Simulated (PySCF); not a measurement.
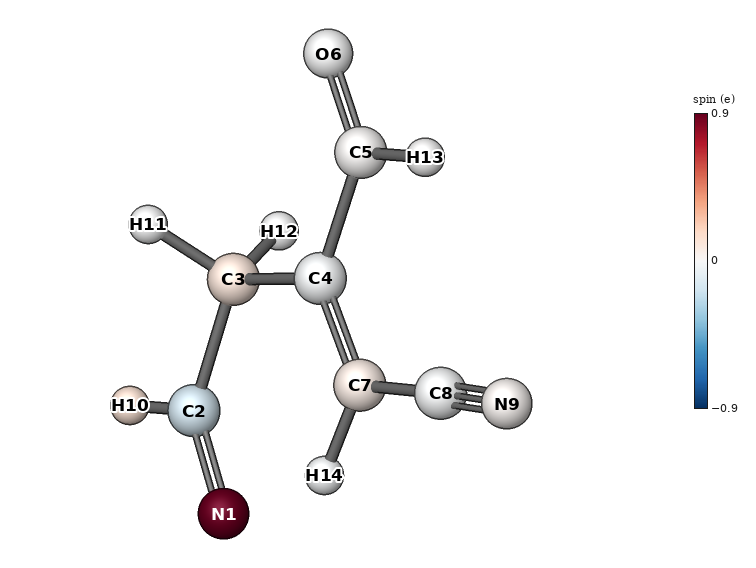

Atoms are coloured by their Mulliken spin populations. State: neutral, doublet. Computed geometry: GFN2-xTB optimisation. No frequency run is at hand to confirm it as a minimum. Level of theory: UKS B3LYP, pcH-1 on C H N O, non-relativistic (PySCF 2.14.0).

**Which atom carries the largest spin population?**

N1 (0.89 e).

**Which atom has the lowest spin population?**

C2 (−0.16 e); a negative value comes from spin polarisation.

Give the Mulliken spin populations atom by atom.

| atom | value (e) |
| --- | --- |
| N1 | 0.89 |
| C2 | −0.16 |
| C3 | 0.10 |
| C4 | −0.02 |
| C5 | 0.01 |
| O6 | 0.00 |
| C7 | 0.07 |
| C8 | −0.01 |
| N9 | 0.02 |
| H10 | 0.12 |
| H11 | −0.01 |
| H12 | −0.01 |
| H13 | 0.00 |
| H14 | −0.02 |

Mulliken values depend strongly on the basis set.

Time and hardware: the PySCF run behind this (14 atoms in its input) took 77 s of wall time on one thread of Arm Neoverse V2, with a peak memory of 1.1 GiB. The host was shared with other jobs.
